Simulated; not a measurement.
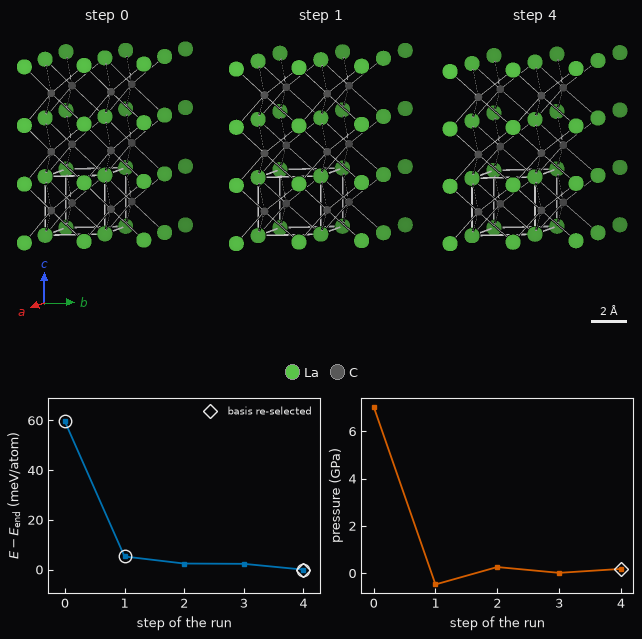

Frames of a relaxation of a crystal of LaC (built on the WC type) (coarse preliminary run), marked on the history of the run. A ball-and-stick model of the cell of the calculation, repeated 2 × 2 × 3 with one cell outlined, seen slightly off an axis.

Computed with an electronic-structure code, DFT PBE, scalar-relativistic, plane waves, PAW.

The input:
```yaml
crystal:
  lattice:
    - [3.4817338276, 0.0, 0.0]
    - [-1.7408669138, 3.0152699439, 0.0]
    - [0.0, 0.0, 3.3979997163]
  atoms:
    - { symbol: La, position: [0.0, 0.0, 0.0] }
    - { symbol: C, position: [0.6666666667, 0.3333333333, 0.5] }
basis:
  ecutwfc: 420
  ecutrho_ratio: 4
kpoints:
  mp_grid: { grid: [6, 6, 6] }
hamiltonian:
  xc: pbe
scf:
  occupations: { method: gaussian, width: 0.05 }
output:
  forces: true
  stress: true
  eigenvalues: true
relax:
  f_tol: 0.03
  max_steps: 60
  cell: { stress_tol: 0.3 }
```

Launched with:
```bash
dft run input.yaml --threads 2 --pin off --max-ram 2662MiB --backend cpu --events-out ev --progress --plain --runs-dir out
```

Question: What happens along the run?

Answer: No atom moves by more than 0.005 Å relative to the cell. The volume changes by +8.7 %, with a = b 3.482 → 3.671 Å (+5.4 %), c 3.398 → 3.323 Å (−2.2 %). Near-neighbour distances that change, for instance: La1–La1 3.482 → 3.671 Å, La1–La1 (another image) 3.398 → 3.323 Å, La1–C2 2.632 → 2.693 Å. Bond angles that change, for instance: La1–C2–La1 80.4° → 76.2°, C2–La1–C2 80.4° → 76.2°, C2–La1–C2 82.8° → 85.9°. The space group stays P-6m2 (No. 187). The energy falls by 59.6 meV per atom in 3 accepted moves (4 points after the start). All forces vanish by symmetry, so only the cell relaxes. The pressure goes from 7.04 to 0.18 GPa. At 1 point the geometry stayed and the basis and grid were re-selected for the new cell (energy shift of 2.3 meV per atom at most each time). Cost: 4.2 s on 2 threads of Arm Neoverse V2, with other jobs on the host, peak memory 0.31 GiB. Energy changes below include the shifts from bases selected anew. From step 0 to 1: volume +9.0 %, energy −54.3 meV per atom. From step 1 to 4: volume −0.3 %, energy −5.3 meV per atom.
